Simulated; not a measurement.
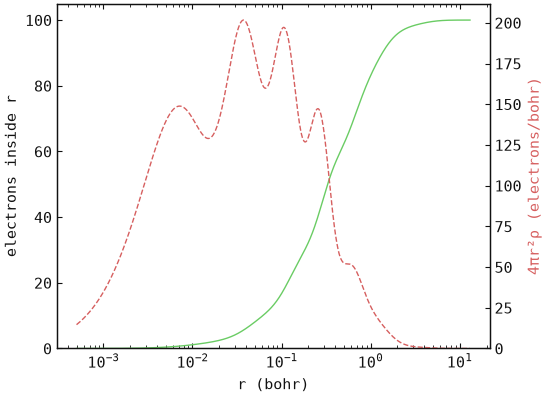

Atomic fermium (Fm); electrons: [Rn] 5f12 7s2 (high spin). All numbers are computed, not measured: scalar-relativistic Kohn-Sham, exchange-only LDA, spin-polarised, spherical densities, finite nucleus (the in-house radial solver).

The plot shows the number of electrons inside radius r (solid) and the radial density 4πr²ρ (dashed).

**Describe it and give its main numbers.**

The count levels off at 100 electrons. Half of them lie within 0.329 bohr, 90 % within 1.35 bohr and 99 % within 3.80 bohr. The radial density has minima at 0.0151, 0.0659 and 0.185 bohr, where the count stands at 1.8, 10.7 and 30.3; these part the shells that the density resolves.

Cost: the run behind this needed 6.4 s (wall time) on one thread (processor not recorded).
